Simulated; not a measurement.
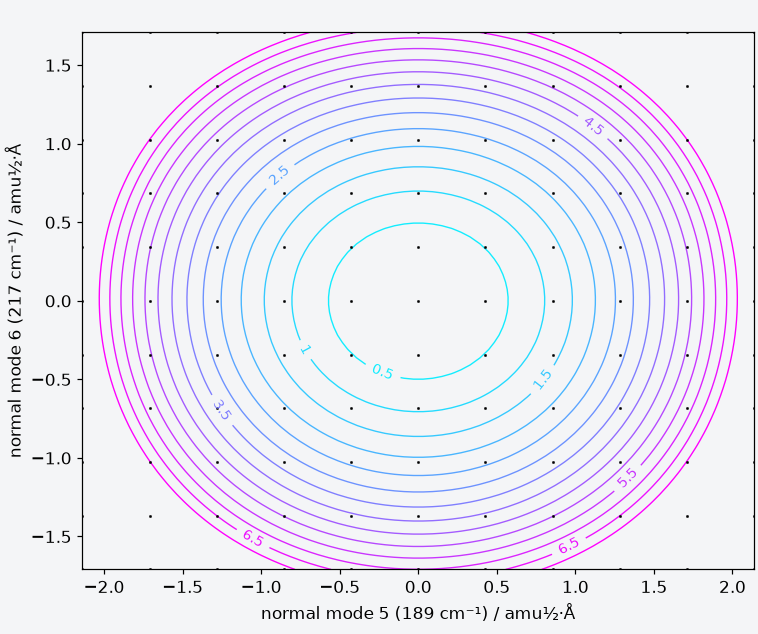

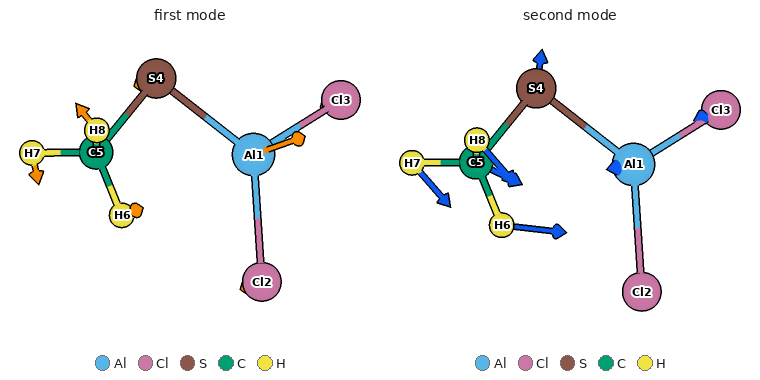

Energy landscape of AlCl2(SMe) (CH₃AlCl₂S). First axis: normal mode 5 (189 cm⁻¹). Second axis: normal mode 6 (217 cm⁻¹). Nothing is relaxed (straight displacements along the two mass-weighted modes). Grid: 11 × 11 points. Energies are in kcal/mol, from the lowest grid point. The calculation used RKS B3LYP-D4/def2-SVP.

In the figure: contour lines labelled in kcal/mol (none above 7), dots at the grid points. Between grid points the surface is interpolated. The second picture is the structure at the lowest point

Describe this landscape.

The lowest grid point is at normal mode 5 (189 cm⁻¹) = 0.00 amu½·Å, normal mode 6 (217 cm⁻¹) = 0.000 amu½·Å. It is the only kind of minimum in the scanned range. The highest grid point, normal mode 5 (189 cm⁻¹) = 2.14 amu½·Å, normal mode 6 (217 cm⁻¹) = 1.710 amu½·Å, lies 14.2 kcal/mol above the lowest.

The whole map (121 points run) took 14 min on 1 thread of Arm Neoverse V1, on a shared host.
